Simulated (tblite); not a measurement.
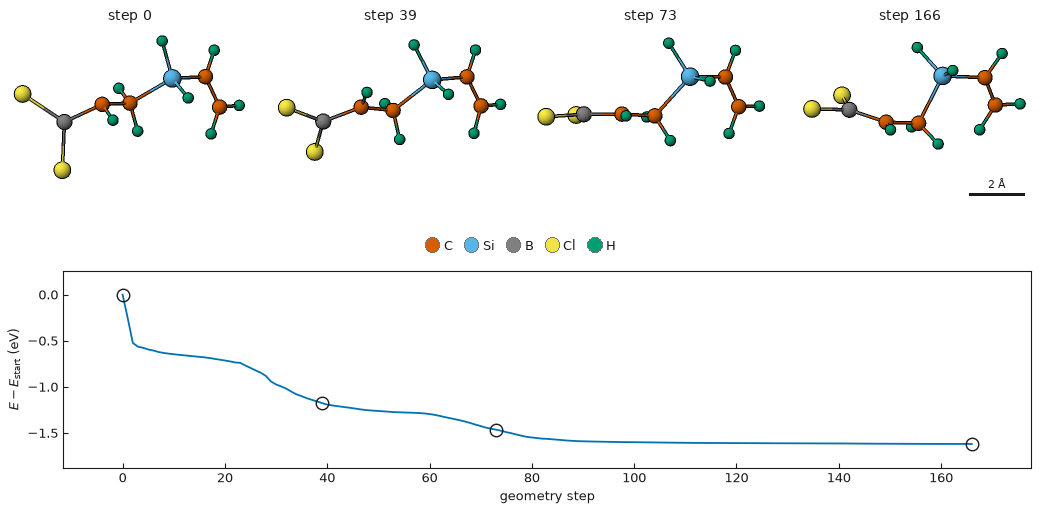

Frames of a relaxation of C4H8BCl2Si (multiplicity 2), marked on the history of the run. A ball-and-stick model, seen at a tilt.

Method: GFN2-xTB geometry optimisation, gas phase (tblite). 

Q: Describe the path.

A: The energy falls by 1.618 eV in 166 geometry steps. A Cl atom moves most after the best rigid fit: 2.96 Å. Largest moves by element: Cl 2.96 Å, H 1.49 Å, C 0.84 Å, B 0.48 Å, Si 0.41 Å. Near-neighbour distances that change, for instance: B–C 1.601 → 1.494 Å, B–Cl 1.841 → 1.750 Å, C–C 1.532 → 1.453 Å, C–Si 1.886 → 1.947 Å. Among the angles between lasting bonds that change: C–C–B 110.9° → 124.6°, B–C–H 109.3° → 119.9°, C–C–Si 121.5° → 126.7°. Among other motions, groups turn about C–Si by about 65°. The run took 1.7 s on 1 thread of Arm Neoverse V1, with other jobs on the host. From step 0 to 39: a Cl atom moves most (1.12 Å), energy −1.176 eV. From step 39 to 73: a Cl atom moves most (1.40 Å), energy −0.289 eV. From step 73 to 166: an H atom moves most (0.79 Å), energy −0.153 eV.

```tsv
step	E − E(0), eV
0	0.0000
1	-0.2555
2	-0.5240
3	-0.5636
4	-0.5763
5	-0.5940
6	-0.6055
7	-0.6214
8	-0.6318
9	-0.6395
10	-0.6460
18	-0.6957
26	-0.8213
35	-1.1007
43	-1.2158
51	-1.2649
59	-1.2877
67	-1.3763
76	-1.5021
84	-1.5675
92	-1.5923
100	-1.5986
109	-1.6053
117	-1.6088
125	-1.6108
133	-1.6116
141	-1.6132
150	-1.6161
158	-1.6179
166	-1.6182
```
